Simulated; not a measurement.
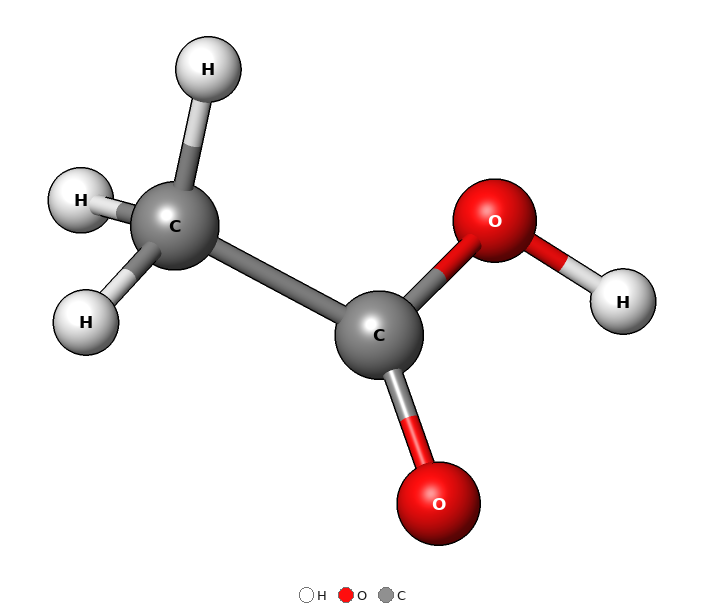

Sticks follow a distance rule. Harmonic vibrations computed with RKS PBE0-D4/def2-TZVP at a stationary point of the same level.

Is this a minimum or a saddle point?

Answer. A minimum: no imaginary frequency, and the lowest mode lies at 73 cm⁻¹.

How many vibrational modes are there, and where do they lie?

Answer. 18 modes: 73, 425, 551, 592, 677, 882, 1000, 1066, 1217, 1346, 1415, 1462, 1468, 1855, 3075, 3144, 3194, 3787 cm⁻¹.

Run time: the PBE0-D4/def2-TZVP vibrational analysis behind this (8 atoms in its input) took 77 s on 2 threads (processor not recorded). The program was a development build.
